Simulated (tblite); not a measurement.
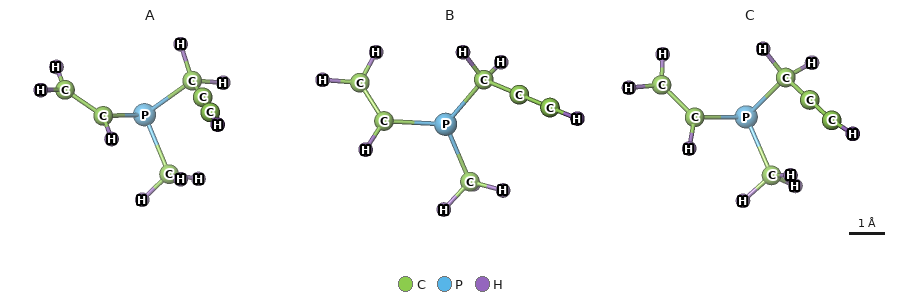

3 geometries from one relaxation of C$_{6}$H$_{9}$P, in shuffled order. The picture is a ball-and-stick view, seen at a tilt.

Method: tblite, GFN2-xTB geometry optimisation, gas phase. 

### Put them in the order of the run, from the start to the converged end.

B, C, A. They are steps 0, 69, 144, at +188.2 kJ/mol, +17.0 kJ/mol relative to the last. The atom that moves furthest after the best rigid fit is an H atom (1.77 Å). Largest moves by element: H 1.77 Å, C 1.15 Å, P 0.86 Å. Near-neighbour distances that change, for instance: C–P 1.804 → 1.885 Å, C–H 1.136 → 1.089 Å, C–P 1.818 → 1.852 Å, C–P 1.795 → 1.827 Å. Bond angles that change, for instance: C–P–C 119.3° → 97.2°, C–P–C 118.7° → 98.2°, C–P–C 117.4° → 97.5°. Over 144 geometry steps the energy falls by 188.2 kJ/mol.
